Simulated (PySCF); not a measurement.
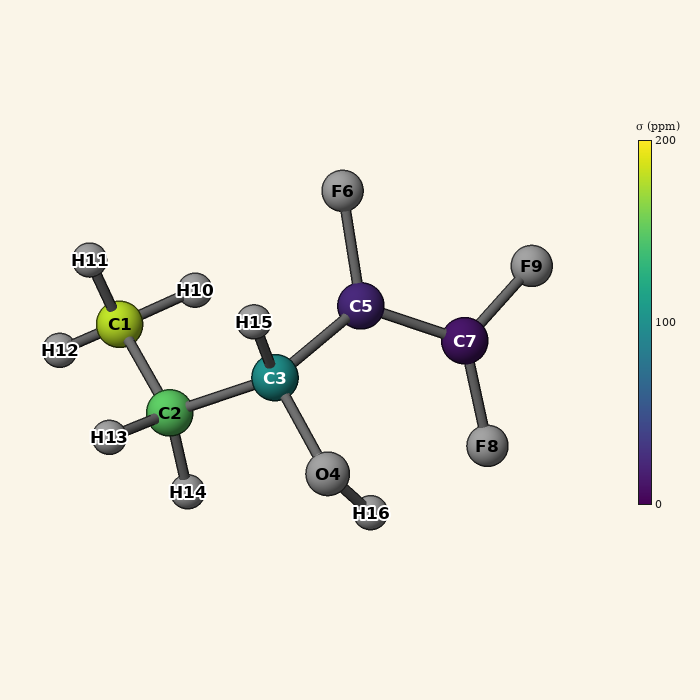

Atoms are coloured by their isotropic NMR shieldings (C only, the others grey). Geometry: a frame of a GFN2-xTB molecular-dynamics simulation, not a minimum. Method: GIAO PBE0/pcSseg-1 NMR shielding, non-relativistic, gas phase (PySCF 2.14.0).

Give the isotropic NMR shieldings of the C atoms atom by atom.

```json
{"atom": "C1", "σ (ppm)": "179.1"}
{"atom": "C2", "σ (ppm)": "149.9"}
{"atom": "C3", "σ (ppm)": "100.2"}
{"atom": "C5", "σ (ppm)": "22.7"}
{"atom": "C7", "σ (ppm)": "12.2"}
```

Timing: the PBE0/pcSseg-1 NMR shielding run behind this (16 atoms in its input) needed 87 s on one thread (processor not recorded).
